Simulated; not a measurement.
# CH$_{5}$AlFO (charge +1): what the fields show

| atom | x (Å) | y (Å) | z (Å) |
| --- | --- | --- | --- |
| C | -0.2797 | 1.5957 | -0.6811 |
| Al | -0.3219 | -0.1988 | 0.4879 |
| F | -1.1586 | 0.2234 | 1.8381 |
| O | 0.4895 | -1.3693 | -0.3627 |
| H | -0.8574 | 2.1786 | 0.0615 |
| H | -0.8698 | 0.8037 | -1.2230 |
| H | 0.7664 | 1.3275 | -0.3605 |
| H | -0.0373 | 2.2567 | -1.5424 |
| H | 0.7024 | -2.3053 | -0.2047 |

Geometry: PBE-D3(BJ)/def2-SVP.

Computed with isolated molecule in a Gaussian basis; Kohn-Sham density functional theory, functional PBE0.

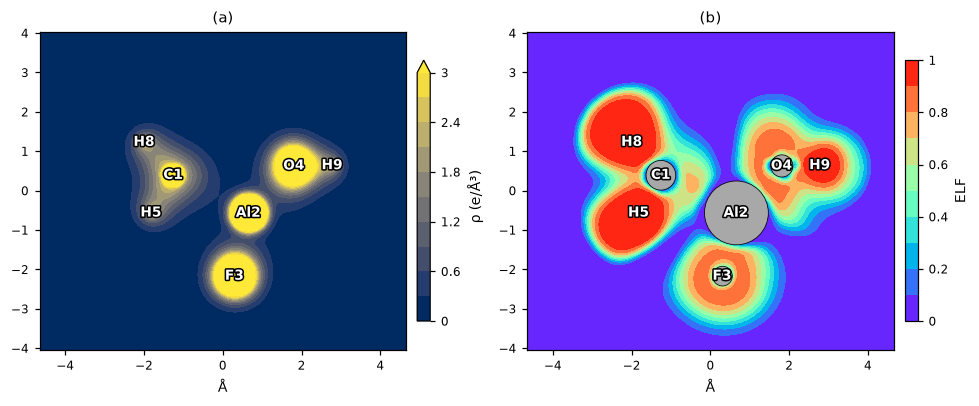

Figure 1. (a) total electron density; (b) electron localisation function on the plane of atoms Al2, C1 and H8. Grey discs cover the atomic cores in the ELF map.

**Interpret the plot.**

Atoms in the plane: C, Al, F, O and H. Al–F (1.64 Å): ρ is about 0.96 e/Å³ halfway; the ELF peaks at about 0.80 in the valence shell of F, 0.5 Å from its nucleus, and is about 0.35 at the midpoint. Al–O (1.66 Å): ρ at the midpoint is about 0.98 e/Å³; the ELF peaks at about 0.85 in the valence shell of O, 0.6 Å from its nucleus, and is about 0.45 at the midpoint. C–Al (2.14 Å): ρ at the midpoint is about 0.38 e/Å³; the ELF peaks at about 0.70 in the valence shell of C, 0.9 Å from its nucleus, and is about 0.60 at the midpoint. O–H (0.97 Å): ρ at the midpoint is about 3.7 e/Å³; the ELF climbs to about 1 towards the hydrogen, as it does in any bond to H (an ordinary covalent bond to hydrogen). C–H (1.11 Å): ρ at the midpoint is about 2 e/Å³; the ELF climbs to about 1 towards the hydrogen (a covalent bond by its length). The ELF also peaks beside F3 and O4, away from the bonds: lone-pair regions.

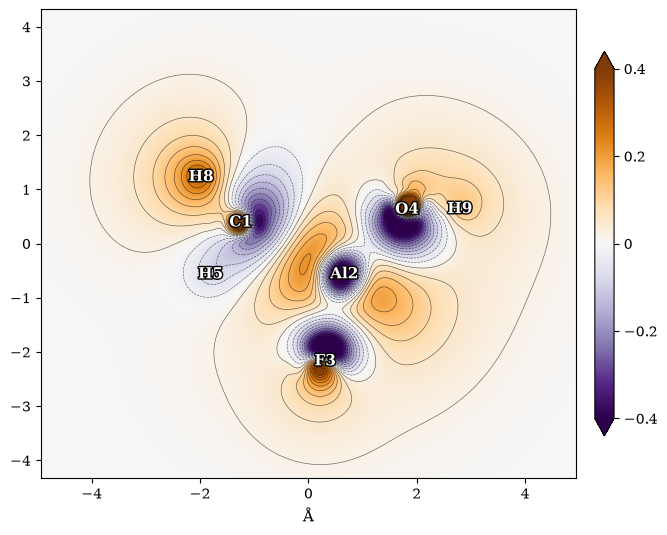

Figure 2. The LUMO on the plane of atoms C1, Al2 and F3 (values in Å⁻³ᐟ²; the overall sign is arbitrary).

**Describe this orbital and give its energy.**

By Hirshfeld shares it lies mainly on Al2 (about 55 %), O4 (about 10 %), C1 (about 10 %) and F3 (about 10 %). Its energy is −7.01 eV.

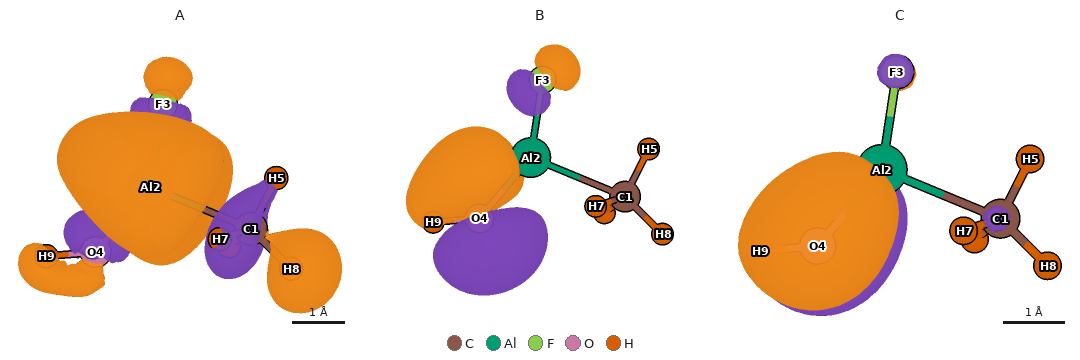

Figure 3. Three frontier orbitals at ±0.08 Å⁻³ᐟ² (orange and purple are the two phases), in no order.

**Order the three orbitals by energy and name them.**

B is the HOMO−1 (−15.55 eV). It lies mainly on O4 (about 80 %); largely a lone pair of O4. C is the HOMO (−15.21 eV). By Hirshfeld shares it lies mainly on O4 (about 80 %); largely a lone pair of O4. A is the LUMO (−7.01 eV). It lies mainly on Al2 (about 55 %), O4 (about 10 %), C1 (about 10 %) and F3 (about 10 %).

**What is the HOMO–LUMO gap?**

8.20 eV between the orbital energies.

Cost: the run behind this (9 atoms in its input) took 4.2 s (wall time) on 2 threads of AMD EPYC 7R43 (Zen 3). Launch command: `dft run input.yaml --threads 2 --pin off --max-ram 4350MiB --events-out events.jsonl --progress --plain --runs-dir runs`. The host was shared, and the program was a development build.
